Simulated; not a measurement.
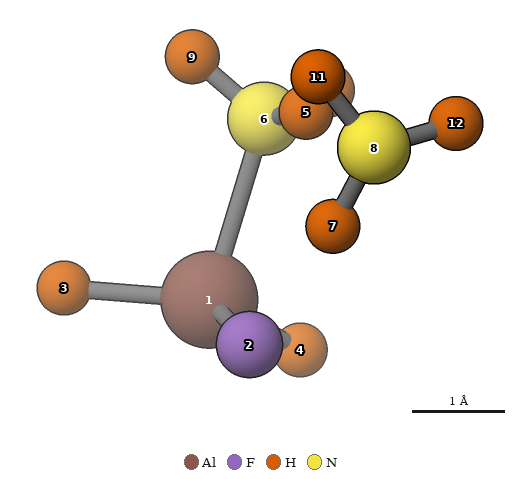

*The input geometry (ball-and-stick view, seen at a tilt; atoms are numbered from 1 in the order of the input). Sticks mark near contacts.*

Bond lengths as drawn: Al–F 1.73 Å, Al–H 1.60 Å, Al–N 2.07 Å and H–N 1.02 to 1.05 Å.

## Molecular dynamics, with input and output: AlN2H8F (part 1 of 5)

AlN2H8F, computed with RKS BLYP-D4/def2-SVP.

It belongs to a series of runs on one base structure; here: dynamics from the highest image of the converged band. Figures and captions count atoms from 1; the log counts them from 0 in places.

Input:
```yaml
crystal:
  periodic: [false, false, false]
  atoms:
    - { symbol: Al, position_ang: [-1.635687, 0.176257, -0.793233] }
    - { symbol: F, position_ang: [-0.231099, 0.340172, -1.787447] }
    - { symbol: H, position_ang: [-2.470905, -1.160431, -1.072337] }
    - { symbol: H, position_ang: [-2.338791, 1.56918, -0.435118] }
    - { symbol: H, position_ang: [0.416355, -0.175317, 0.715212] }
    - { symbol: "N", position_ang: [-0.607713, -0.274949, 0.944386] }
    - { symbol: H, position_ang: [1.477142, 0.228105, -0.924234] }
    - { symbol: "N", position_ang: [2.22047, 0.123314, -0.223485] }
    - { symbol: H, position_ang: [-0.761543, -1.238286, 1.277303] }
    - { symbol: H, position_ang: [-0.817443, 0.35703, 1.731208] }
    - { symbol: H, position_ang: [2.421109, -0.81677, 0.110196] }
    - { symbol: H, position_ang: [2.328205, 0.871696, 0.457546] }
basis:
  gaussian: { orbitals: def2-SVP }
hamiltonian:
  xc: blyp
  dispersion: d4
md:
  timestep: 0.5
  n_steps: 200
  ensemble: nve
  temperature: 300.0
  initial_velocities: maxwell_boltzmann
  seed: 7961
```

Launched with:
```bash
dft run input.yaml --threads 2 --pin off --max-ram 3072MiB --backend cpu --events-out ev --progress --plain --runs-dir out
```

The program's output:
```
Engine: dft, x86_64-unknown-linux-gnu
Functional definition: BLYP
  parameter beta = 0.0042
  parameter a = 0.04918
  parameter b = 0.132
  parameter c = 0.2533
  parameter d = 0.349
  exchange = b88_x(beta = beta)
  correlation = lyp_c(a = a, b = b, c = c, d = d)
1149 factors; their error is unknown
mean field evaluation 1: about -12404.1454 eV, gradient 8.7e1 eV
mean field evaluation 2: about -12358.1425 eV, gradient 1.6e2 eV
mean field evaluation 4: about -12418.2267 eV, gradient 1.7e1 eV
mean field evaluation 8: about -12418.7532 eV, gradient 4.5e-2 eV
mean field evaluation 16: about -12418.6973 eV, gradient 1.7e-5 eV
mean field -12418.69734157 eV, -456.3787096074 hartree, gradient 1.7e-5 eV, S^2 0.000000; 0 other end points of the search recorded, 0 dependent functions left out
the calculation of the forces begins
reference -12418.69771989 eV, -456.3787235105 hartree; 22, 22 occupied and 78, 78 virtual orbitals, 1149 factors
md step     0: t =     0.00 fs  T =   300.0 K  F+E_penalty+E_count = -12419.06210014 eV  E_kin = 0.387780 eV  conserved = -12418.67432015 eV  (27 SCF iters)
these checks for a lower state are left out or cut short: starts, cluster_reference, orbital_swaps, neighbouring_geometries, increment
1149 factors; their error is unknown
mean field -12418.68345019 eV, -456.3781991086 hartree, gradient 2.5e-5 eV, S^2 0.000000; 0 other end points of the search recorded, 0 dependent functions left out
the calculation of the forces begins
reference -12418.68382828 eV, -456.3782130030 hartree; 22, 22 occupied and 78, 78 virtual orbitals, 1149 factors
md step     1: t =     0.50 fs  T =   289.3 K  F+E_penalty+E_count = -12419.04811509 eV  E_kin = 0.373977 eV  conserved = -12418.67413761 eV  (28 SCF iters, 3 dispersion substeps)
[... from here on the SCF iterations and repeated set-up lines of each step are left out, up to the last step ...]
md step     2: t =     1.00 fs  T =   261.1 K  F+E_penalty+E_count = -12419.01089495 eV  E_kin = 0.337558 eV  conserved = -12418.67333651 eV  (28 SCF iters, 3 dispersion substeps)
md step     3: t =     1.50 fs  T =   225.3 K  F+E_penalty+E_count = -12418.96338385 eV  E_kin = 0.291178 eV  conserved = -12418.67220608 eV  (28 SCF iters, 3 dispersion substeps)
md step     4: t =     2.00 fs  T =   194.9 K  F+E_penalty+E_count = -12418.92325975 eV  E_kin = 0.251959 eV  conserved = -12418.67130044 eV  (28 SCF iters, 3 dispersion substeps)
md step     5: t =     2.50 fs  T =   180.6 K  F+E_penalty+E_count = -12418.90449491 eV  E_kin = 0.233382 eV  conserved = -12418.67111283 eV  (28 SCF iters, 3 dispersion substeps)
md step     6: t =     3.00 fs  T =   184.4 K  F+E_penalty+E_count = -12418.91001990 eV  E_kin = 0.238312 eV  conserved = -12418.67170772 eV  (28 SCF iters, 3 dispersion substeps)
md step     7: t =     3.50 fs  T =   199.7 K  F+E_penalty+E_count = -12418.93075402 eV  E_kin = 0.258072 eV  conserved = -12418.67268192 eV  (28 SCF iters, 3 dispersion substeps)
md step     8: t =     4.00 fs  T =   215.1 K  F+E_penalty+E_count = -12418.95155959 eV  E_kin = 0.278068 eV  conserved = -12418.67349131 eV  (28 SCF iters, 3 dispersion substeps)
md step     9: t =     4.50 fs  T =   221.0 K  F+E_penalty+E_count = -12418.95947325 eV  E_kin = 0.285676 eV  conserved = -12418.67379745 eV  (28 SCF iters, 3 dispersion substeps)
md step    10: t =     5.00 fs  T =   213.2 K  F+E_penalty+E_count = -12418.94909384 eV  E_kin = 0.275527 eV  conserved = -12418.67356728 eV  (29 SCF iters, 3 dispersion substeps)
md step    11: t =     5.50 fs  T =   193.7 K  F+E_penalty+E_count = -12418.92339512 eV  E_kin = 0.250420 eV  conserved = -12418.67297478 eV  (29 SCF iters, 3 dispersion substeps)
md step    12: t =     6.00 fs  T =   169.4 K  F+E_penalty+E_count = -12418.89120631 eV  E_kin = 0.218934 eV  conserved = -12418.67227205 eV  (29 SCF iters, 3 dispersion substeps)
md step    13: t =     6.50 fs  T =   148.2 K  F+E_penalty+E_count = -12418.86328901 eV  E_kin = 0.191584 eV  conserved = -12418.67170452 eV  (29 SCF iters, 3 dispersion substeps)
md step    14: t =     7.00 fs  T =   136.9 K  F+E_penalty+E_count = -12418.84842435 eV  E_kin = 0.176970 eV  conserved = -12418.67145413 eV  (29 SCF iters, 3 dispersion substeps)
md step    15: t =     7.50 fs  T =   138.4 K  F+E_penalty+E_count = -12418.85050543 eV  E_kin = 0.178916 eV  conserved = -12418.67158894 eV  (30 SCF iters, 3 dispersion substeps)
md step    16: t =     8.00 fs  T =   151.2 K  F+E_penalty+E_count = -12418.86743941 eV  E_kin = 0.195398 eV  conserved = -12418.67204124 eV  (30 SCF iters, 3 dispersion substeps)
md step    17: t =     8.50 fs  T =   169.9 K  F+E_penalty+E_count = -12418.89220465 eV  E_kin = 0.219573 eV  conserved = -12418.67263138 eV  (29 SCF iters, 3 dispersion substeps)
md step    18: t =     9.00 fs  T =   187.6 K  F+E_penalty+E_count = -12418.91566898 eV  E_kin = 0.242536 eV  conserved = -12418.67313301 eV  (28 SCF iters, 3 dispersion substeps)
md step    19: t =     9.50 fs  T =   198.7 K  F+E_penalty+E_count = -12418.93014901 eV  E_kin = 0.256797 eV  conserved = -12418.67335158 eV  (29 SCF iters, 3 dispersion substeps)
md step    20: t =    10.00 fs  T =   200.5 K  F+E_penalty+E_count = -12418.93242699 eV  E_kin = 0.259218 eV  conserved = -12418.67320915 eV  (29 SCF iters, 3 dispersion substeps)
md step    21: t =    10.50 fs  T =   195.0 K  F+E_penalty+E_count = -12418.92487734 eV  E_kin = 0.252064 eV  conserved = -12418.67281373 eV  (29 SCF iters, 3 dispersion substeps)
md step    22: t =    11.00 fs  T =   186.7 K  F+E_penalty+E_count = -12418.91372529 eV  E_kin = 0.241291 eV  conserved = -12418.67243423 eV  (29 SCF iters, 3 dispersion substeps)
md step    23: t =    11.50 fs  T =   180.0 K  F+E_penalty+E_count = -12418.90495947 eV  E_kin = 0.232637 eV  conserved = -12418.67232258 eV  (29 SCF iters, 3 dispersion substeps)
md step    24: t =    12.00 fs  T =   176.5 K  F+E_penalty+E_count = -12418.90058682 eV  E_kin = 0.228088 eV  conserved = -12418.67249864 eV  (29 SCF iters, 3 dispersion substeps)
md step    25: t =    12.50 fs  T =   174.5 K  F+E_penalty+E_count = -12418.89827294 eV  E_kin = 0.225530 eV  conserved = -12418.67274337 eV  (28 SCF iters, 3 dispersion substeps)
md step    26: t =    13.00 fs  T =   171.4 K  F+E_penalty+E_count = -12418.89444593 eV  E_kin = 0.221616 eV  conserved = -12418.67283043 eV  (28 SCF iters, 3 dispersion substeps)
md step    27: t =    13.50 fs  T =   166.3 K  F+E_penalty+E_count = -12418.88762711 eV  E_kin = 0.214900 eV  conserved = -12418.67272725 eV  (28 SCF iters, 3 dispersion substeps)
md step    28: t =    14.00 fs  T =   159.8 K  F+E_penalty+E_count = -12418.87911114 eV  E_kin = 0.206558 eV  conserved = -12418.67255347 eV  (28 SCF iters, 3 dispersion substeps)
md step    29: t =    14.50 fs  T =   154.0 K  F+E_penalty+E_count = -12418.87141582 eV  E_kin = 0.199010 eV  conserved = -12418.67240558 eV  (28 SCF iters, 3 dispersion substeps)
md step    30: t =    15.00 fs  T =   150.5 K  F+E_penalty+E_count = -12418.86687391 eV  E_kin = 0.194594 eV  conserved = -12418.67227997 eV  (28 SCF iters, 3 dispersion substeps)
md step    31: t =    15.50 fs  T =   151.1 K  F+E_penalty+E_count = -12418.86750010 eV  E_kin = 0.195347 eV  conserved = -12418.67215312 eV  (28 SCF iters, 3 dispersion substeps)
md step    32: t =    16.00 fs  T =   157.1 K  F+E_penalty+E_count = -12418.87514684 eV  E_kin = 0.203074 eV  conserved = -12418.67207293 eV  (29 SCF iters, 3 dispersion substeps)
md step    33: t =    16.50 fs  T =   169.1 K  F+E_penalty+E_count = -12418.89074541 eV  E_kin = 0.218608 eV  conserved = -12418.67213715 eV  (29 SCF iters, 3 dispersion substeps)
md step    34: t =    17.00 fs  T =   186.1 K  F+E_penalty+E_count = -12418.91293712 eV  E_kin = 0.240545 eV  conserved = -12418.67239164 eV  (29 SCF iters, 3 dispersion substeps)
md step    35: t =    17.50 fs  T =   204.8 K  F+E_penalty+E_count = -12418.93751846 eV  E_kin = 0.264758 eV  conserved = -12418.67276007 eV  (29 SCF iters, 3 dispersion substeps)
md step    36: t =    18.00 fs  T =   221.0 K  F+E_penalty+E_count = -12418.95869948 eV  E_kin = 0.285637 eV  conserved = -12418.67306289 eV  (29 SCF iters, 3 dispersion substeps)
md step    37: t =    18.50 fs  T =   231.1 K  F+E_penalty+E_count = -12418.97187973 eV  E_kin = 0.298775 eV  conserved = -12418.67310512 eV  (29 SCF iters, 3 dispersion substeps)
md step    38: t =    19.00 fs  T =   235.0 K  F+E_penalty+E_count = -12418.97658969 eV  E_kin = 0.303799 eV  conserved = -12418.67279050 eV  (27 SCF iters, 3 dispersion substeps)
md step    39: t =    19.50 fs  T =   236.4 K  F+E_penalty+E_count = -12418.97782314 eV  E_kin = 0.305600 eV  conserved = -12418.67222340 eV  (29 SCF iters, 3 dispersion substeps)
md step    40: t =    20.00 fs  T =   241.8 K  F+E_penalty+E_count = -12418.98429975 eV  E_kin = 0.312587 eV  conserved = -12418.67171303 eV  (29 SCF iters, 3 dispersion substeps)
md step    41: t =    20.50 fs  T =   257.0 K  F+E_penalty+E_count = -12419.00375567 eV  E_kin = 0.332152 eV  conserved = -12418.67160336 eV  (29 SCF iters, 3 dispersion substeps)
md step    42: t =    21.00 fs  T =   283.0 K  F+E_penalty+E_count = -12419.03786307 eV  E_kin = 0.365848 eV  conserved = -12418.67201491 eV  (29 SCF iters, 3 dispersion substeps)
md step    43: t =    21.50 fs  T =   315.4 K  F+E_penalty+E_count = -12419.08048723 eV  E_kin = 0.407743 eV  conserved = -12418.67274437 eV  (29 SCF iters, 3 dispersion substeps)
md step    44: t =    22.00 fs  T =   346.0 K  F+E_penalty+E_count = -12419.12068237 eV  E_kin = 0.447254 eV  conserved = -12418.67342886 eV  (30 SCF iters, 3 dispersion substeps)
md step    45: t =    22.50 fs  T =   367.0 K  F+E_penalty+E_count = -12419.14812851 eV  E_kin = 0.474346 eV  conserved = -12418.67378225 eV  (30 SCF iters, 3 dispersion substeps)
md step    46: t =    23.00 fs  T =   374.3 K  F+E_penalty+E_count = -12419.15755841 eV  E_kin = 0.483856 eV  conserved = -12418.67370237 eV  (29 SCF iters, 3 dispersion substeps)
md step    47: t =    23.50 fs  T =   369.2 K  F+E_penalty+E_count = -12419.15043944 eV  E_kin = 0.477188 eV  conserved = -12418.67325172 eV  (29 SCF iters, 3 dispersion substeps)
md step    48: t =    24.00 fs  T =   357.0 K  F+E_penalty+E_count = -12419.13404662 eV  E_kin = 0.461439 eV  conserved = -12418.67260801 eV  (29 SCF iters, 3 dispersion substeps)
md step    49: t =    24.50 fs  T =   345.5 K  F+E_penalty+E_count = -12419.11865788 eV  E_kin = 0.446641 eV  conserved = -12418.67201737 eV  (29 SCF iters, 3 dispersion substeps)
md step    50: t =    25.00 fs  T =   341.9 K  F+E_penalty+E_count = -12419.11369481 eV  E_kin = 0.441977 eV  conserved = -12418.67171759 eV  (29 SCF iters, 3 dispersion substeps)
md step    51: t =    25.50 fs  T =   349.8 K  F+E_penalty+E_count = -12419.12404370 eV  E_kin = 0.452207 eV  conserved = -12418.67183679 eV  (30 SCF iters, 3 dispersion substeps)
md step    52: t =    26.00 fs  T =   368.1 K  F+E_penalty+E_count = -12419.14807677 eV  E_kin = 0.475745 eV  conserved = -12418.67233149 eV  (30 SCF iters, 3 dispersion substeps)
md step    53: t =    26.50 fs  T =   390.9 K  F+E_penalty+E_count = -12419.17827396 eV  E_kin = 0.505257 eV  conserved = -12418.67301670 eV  (29 SCF iters, 3 dispersion substeps)
md step    54: t =    27.00 fs  T =   410.3 K  F+E_penalty+E_count = -12419.20402554 eV  E_kin = 0.530367 eV  conserved = -12418.67365894 eV  (29 SCF iters, 3 dispersion substeps)
md step    55: t =    27.50 fs  T =   418.7 K  F+E_penalty+E_count = -12419.21524832 eV  E_kin = 0.541184 eV  conserved = -12418.67406398 eV  (29 SCF iters, 3 dispersion substeps)
md step    56: t =    28.00 fs  T =   411.1 K  F+E_penalty+E_count = -12419.20546497 eV  E_kin = 0.531342 eV  conserved = -12418.67412260 eV  (29 SCF iters, 3 dispersion substeps)
md step    57: t =    28.50 fs  T =   386.6 K  F+E_penalty+E_count = -12419.17358181 eV  E_kin = 0.499757 eV  conserved = -12418.67382498 eV  (28 SCF iters, 3 dispersion substeps)
md step    58: t =    29.00 fs  T =   348.8 K  F+E_penalty+E_count = -12419.12408666 eV  E_kin = 0.450824 eV  conserved = -12418.67326275 eV  (29 SCF iters, 3 dispersion substeps)
md step    59: t =    29.50 fs  T =   304.1 K  F+E_penalty+E_count = -12419.06563410 eV  E_kin = 0.393022 eV  conserved = -12418.67261231 eV  (29 SCF iters, 3 dispersion substeps)
md step    60: t =    30.00 fs  T =   260.1 K  F+E_penalty+E_count = -12419.00832297 eV  E_kin = 0.336246 eV  conserved = -12418.67207723 eV  (29 SCF iters, 3 dispersion substeps)
md step    61: t =    30.50 fs  T =   223.4 K  F+E_penalty+E_count = -12418.96056765 eV  E_kin = 0.288767 eV  conserved = -12418.67180088 eV  (29 SCF iters, 3 dispersion substeps)
md step    62: t =    31.00 fs  T =   197.3 K  F+E_penalty+E_count = -12418.92684731 eV  E_kin = 0.255035 eV  conserved = -12418.67181252 eV  (29 SCF iters, 3 dispersion substeps)
md step    63: t =    31.50 fs  T =   181.9 K  F+E_penalty+E_count = -12418.90717131 eV  E_kin = 0.235130 eV  conserved = -12418.67204174 eV  (29 SCF iters, 3 dispersion substeps)
md step    64: t =    32.00 fs  T =   174.6 K  F+E_penalty+E_count = -12418.89809205 eV  E_kin = 0.225714 eV  conserved = -12418.67237776 eV  (29 SCF iters, 3 dispersion substeps)
md step    65: t =    32.50 fs  T =   171.5 K  F+E_penalty+E_count = -12418.89443361 eV  E_kin = 0.221721 eV  conserved = -12418.67271233 eV  (29 SCF iters, 3 dispersion substeps)
md step    66: t =    33.00 fs  T =   168.8 K  F+E_penalty+E_count = -12418.89108392 eV  E_kin = 0.218142 eV  conserved = -12418.67294154 eV  (29 SCF iters, 3 dispersion substeps)
md step    67: t =    33.50 fs  T =   163.8 K  F+E_penalty+E_count = -12418.88472335 eV  E_kin = 0.211763 eV  conserved = -12418.67296019 eV  (29 SCF iters, 3 dispersion substeps)
md step    68: t =    34.00 fs  T =   156.9 K  F+E_penalty+E_count = -12418.87546422 eV  E_kin = 0.202770 eV  conserved = -12418.67269383 eV  (29 SCF iters, 3 dispersion substeps)
md step    69: t =    34.50 fs  T =   151.4 K  F+E_penalty+E_count = -12418.86786387 eV  E_kin = 0.195688 eV  conserved = -12418.67217584 eV  (29 SCF iters, 3 dispersion substeps)
md step    70: t =    35.00 fs  T =   153.6 K  F+E_penalty+E_count = -12418.87020091 eV  E_kin = 0.198592 eV  conserved = -12418.67160939 eV  (29 SCF iters, 3 dispersion substeps)
md step    71: t =    35.50 fs  T =   170.1 K  F+E_penalty+E_count = -12418.89123803 eV  E_kin = 0.219925 eV  conserved = -12418.67131338 eV  (29 SCF iters, 3 dispersion substeps)
md step    72: t =    36.00 fs  T =   204.1 K  F+E_penalty+E_count = -12418.93540443 eV  E_kin = 0.263873 eV  conserved = -12418.67153109 eV  (29 SCF iters, 3 dispersion substeps)
md step    73: t =    36.50 fs  T =   253.0 K  F+E_penalty+E_count = -12418.99922571 eV  E_kin = 0.326982 eV  conserved = -12418.67224368 eV  (29 SCF iters, 3 dispersion substeps)
md step    74: t =    37.00 fs  T =   308.3 K  F+E_penalty+E_count = -12419.07165731 eV  E_kin = 0.398486 eV  conserved = -12418.67317096 eV  (29 SCF iters, 3 dispersion substeps)
md step    75: t =    37.50 fs  T =   359.2 K  F+E_penalty+E_count = -12419.13830858 eV  E_kin = 0.464356 eV  conserved = -12418.67395210 eV  (29 SCF iters, 3 dispersion substeps)
md step    76: t =    38.00 fs  T =   396.6 K  F+E_penalty+E_count = -12419.18695643 eV  E_kin = 0.512626 eV  conserved = -12418.67433060 eV  (29 SCF iters, 3 dispersion substeps)
md step    77: t =    38.50 fs  T =   415.7 K  F+E_penalty+E_count = -12419.21157472 eV  E_kin = 0.537349 eV  conserved = -12418.67422570 eV  (27 SCF iters, 3 dispersion substeps)
md step    78: t =    39.00 fs  T =   417.7 K  F+E_penalty+E_count = -12419.21366624 eV  E_kin = 0.539947 eV  conserved = -12418.67371930 eV  (29 SCF iters, 3 dispersion substeps)
md step    79: t =    39.50 fs  T =   408.5 K  F+E_penalty+E_count = -12419.20098588 eV  E_kin = 0.527963 eV  conserved = -12418.67302258 eV  (29 SCF iters, 3 dispersion substeps)
md step    80: t =    40.00 fs  T =   395.9 K  F+E_penalty+E_count = -12419.18421454 eV  E_kin = 0.511798 eV  conserved = -12418.67241648 eV  (29 SCF iters, 3 dispersion substeps)
md step    81: t =    40.50 fs  T =   387.2 K  F+E_penalty+E_count = -12419.17260238 eV  E_kin = 0.500463 eV  conserved = -12418.67213890 eV  (29 SCF iters, 3 dispersion substeps)
md step    82: t =    41.00 fs  T =   385.3 K  F+E_penalty+E_count = -12419.17034211 eV  E_kin = 0.498084 eV  conserved = -12418.67225857 eV  (28 SCF iters, 3 dispersion substeps)
md step    83: t =    41.50 fs  T =   389.0 K  F+E_penalty+E_count = -12419.17549365 eV  E_kin = 0.502845 eV  conserved = -12418.67264894 eV  (29 SCF iters, 3 dispersion substeps)
md step    84: t =    42.00 fs  T =   393.6 K  F+E_penalty+E_count = -12419.18183474 eV  E_kin = 0.508743 eV  conserved = -12418.67309185 eV  (28 SCF iters, 3 dispersion substeps)
md step    85: t =    42.50 fs  T =   393.6 K  F+E_penalty+E_count = -12419.18215999 eV  E_kin = 0.508750 eV  conserved = -12418.67341005 eV  (29 SCF iters, 3 dispersion substeps)
md step    86: t =    43.00 fs  T =   384.9 K  F+E_penalty+E_count = -12419.17108185 eV  E_kin = 0.497559 eV  conserved = -12418.67352311 eV  (29 SCF iters, 3 dispersion substeps)
md step    87: t =    43.50 fs  T =   365.9 K  F+E_penalty+E_count = -12419.14642339 eV  E_kin = 0.472999 eV  conserved = -12418.67342437 eV  (29 SCF iters, 3 dispersion substeps)
md step    88: t =    44.00 fs  T =   337.5 K  F+E_penalty+E_count = -12419.10943349 eV  E_kin = 0.436290 eV  conserved = -12418.67314389 eV  (29 SCF iters, 3 dispersion substeps)
md step    89: t =    44.50 fs  T =   302.9 K  F+E_penalty+E_count = -12419.06432309 eV  E_kin = 0.391581 eV  conserved = -12418.67274229 eV  (29 SCF iters, 3 dispersion substeps)
md step    90: t =    45.00 fs  T =   266.9 K  F+E_penalty+E_count = -12419.01725609 eV  E_kin = 0.344935 eV  conserved = -12418.67232134 eV  (29 SCF iters, 3 dispersion substeps)
md step    91: t =    45.50 fs  T =   234.2 K  F+E_penalty+E_count = -12418.97470602 eV  E_kin = 0.302693 eV  conserved = -12418.67201306 eV  (29 SCF iters, 3 dispersion substeps)
md step    92: t =    46.00 fs  T =   208.5 K  F+E_penalty+E_count = -12418.94140526 eV  E_kin = 0.269477 eV  conserved = -12418.67192802 eV  (29 SCF iters, 3 dispersion substeps)
md step    93: t =    46.50 fs  T =   190.8 K  F+E_penalty+E_count = -12418.91868193 eV  E_kin = 0.246592 eV  conserved = -12418.67208955 eV  (29 SCF iters, 3 dispersion substeps)
md step    94: t =    47.00 fs  T =   179.3 K  F+E_penalty+E_count = -12418.90415510 eV  E_kin = 0.231754 eV  conserved = -12418.67240111 eV  (30 SCF iters, 3 dispersion substeps)
md step    95: t =    47.50 fs  T =   170.6 K  F+E_penalty+E_count = -12418.89325034 eV  E_kin = 0.220576 eV  conserved = -12418.67267460 eV  (30 SCF iters, 3 dispersion substeps)
md step    96: t =    48.00 fs  T =   161.9 K  F+E_penalty+E_count = -12418.88205467 eV  E_kin = 0.209330 eV  conserved = -12418.67272514 eV  (27 SCF iters, 3 dispersion substeps)
md step    97: t =    48.50 fs  T =   152.8 K  F+E_penalty+E_count = -12418.87003405 eV  E_kin = 0.197533 eV  conserved = -12418.67250151 eV  (29 SCF iters, 3 dispersion substeps)
md step    98: t =    49.00 fs  T =   145.8 K  F+E_penalty+E_count = -12418.86066405 eV  E_kin = 0.188501 eV  conserved = -12418.67216324 eV  (30 SCF iters, 3 dispersion substeps)
md step    99: t =    49.50 fs  T =   144.7 K  F+E_penalty+E_count = -12418.85897179 eV  E_kin = 0.186987 eV  conserved = -12418.67198527 eV  (30 SCF iters, 3 dispersion substeps)
md step   100: t =    50.00 fs  T =   151.1 K  F+E_penalty+E_count = -12418.86747872 eV  E_kin = 0.195349 eV  conserved = -12418.67212950 eV  (30 SCF iters, 3 dispersion substeps)
md step   101: t =    50.50 fs  T =   163.5 K  F+E_penalty+E_count = -12418.88383537 eV  E_kin = 0.211326 eV  conserved = -12418.67250897 eV  (30 SCF iters, 3 dispersion substeps)
md step   102: t =    51.00 fs  T =   177.3 K  F+E_penalty+E_count = -12418.90207971 eV  E_kin = 0.229192 eV  conserved = -12418.67288762 eV  (30 SCF iters, 3 dispersion substeps)
```

The BLYP-D4/def2-SVP dynamics run behind this (12 atoms in its input) took 4.4 min on 2 threads of AMD EPYC 7B13 (Zen 3), with a peak memory of 0.15 GiB. The host was shared, so the time is rough. The program was a development build.
